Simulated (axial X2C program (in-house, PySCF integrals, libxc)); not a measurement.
## Relativistic diatomic calculation for MtH⁻

System: MtH⁻, single determinant with Ω = 9/2 (not the lowest found).
Method: PBE0, two-component X2C with atomic mean-field Coulomb and Gaunt terms, Mt dyall-acv3z, H dyall-av3z (cores contracted) (axial X2C program (in-house, PySCF integrals, libxc)).

**Input file**
```
{"zs": [109, 1], "q": -1, "bas": ["dyall-acv3z", "dyall-av3z"], "levels": ["PBE0", "HF", "B3LYP"], "cc": true, "r0": 1.61, "thr": -2.0, "nmax": 90, "npts": 10, "nst": 2, "ntry": 6}
```

The line is the task of a batch: nuclear charges, charge, bases, the levels to run, a first guess of the distance and further settings. This report covers PBE0 with spin-orbit coupling. The log is that of the reference distance 1.628 Å.

The run was one of a batch that the task file lists, launched with:
```bash
python <driver script> task.json out
```

**Output**
```
two-component X2C + atomic mean field  PBE0
basis functions 256  fitting functions 1117  grid points 5066
iter        total energy     max residual
   1     -43861.219128799     3.88e+01
   2     -43863.319391986     2.43e+01
   3     -43863.954380878     3.18e+00
   4     -43863.983836279     2.71e+00
   5     -43864.038197571     4.67e-01
   6     -43864.038843969     3.95e-01
   7     -43864.043287460     1.50e-01
   8     -43864.043382205     1.69e-01
   9     -43864.043961995     2.22e-02
  10     -43864.044018041     2.13e-02
  11     -43864.044051588     1.33e-02
  12     -43864.044057892     6.03e-03
  13     -43864.044060292     3.44e-03
  14     -43864.044061153     1.61e-03
  15     -43864.044061583     1.13e-03
  16     -43864.044061859     9.01e-04
  17     -43864.044062036     6.48e-04
  18     -43864.044062133     3.33e-04
  19     -43864.044062190     5.43e-04
  20     -43864.044062222     2.36e-04
  21     -43864.044062237     9.67e-05
  22     -43864.044062244     8.38e-05
  23     -43864.044062246     7.19e-05
  24     -43864.044062248     3.97e-05
  25     -43864.044062249     3.24e-05
  26     -43864.044062249     2.95e-05
  27     -43864.044062250     2.63e-05
  28     -43864.044062250     2.26e-05
  29     -43864.044062250     1.27e-05
converged
one-electron -59078.76266526  Coulomb 15917.68762144  exact exchange -166.93974238  xc functional -515.00510381  nuclear repulsion 35.43016953  atomic mean-field constant -56.45434177
```

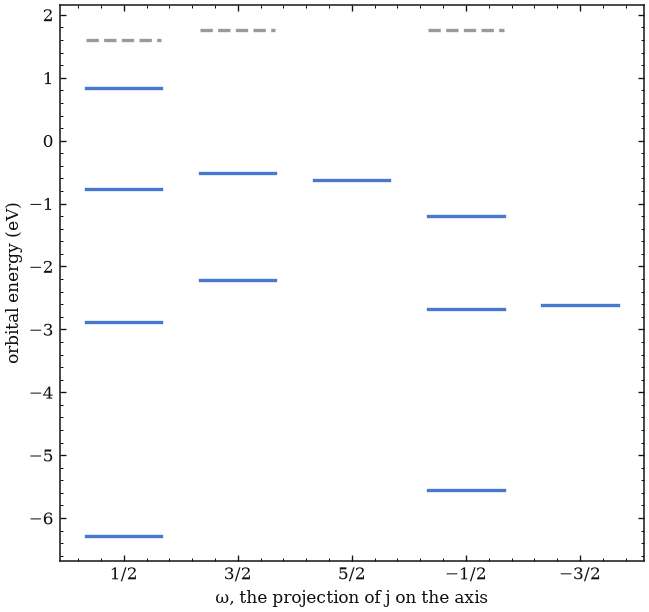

Fig. 1: Orbital energies near the frontier at 1.63 Å, filled (solid) and empty (dashed). The highest filled spinor (1/2; 62 % Mt p, 21 % Mt d) lies at 0.84 eV, the lowest empty one (1/2; 94 % Mt p, 2 % H s) at 1.59 eV. A filled level above zero is held only by the finite basis .

**What the run reported**

| quantity | value |
| --- | --- |
| outcome | not converged in a step after the SCF shown |
| hardware | 1 thread of AMD EPYC (Zen 3), 24 GiB of memory available, shared host |
| wall time | 2.9 s |
| peak memory | 0.72 GiB |

**What went wrong**

The SCF whose log is shown converged, but a later step did not. The run therefore gave no full result.
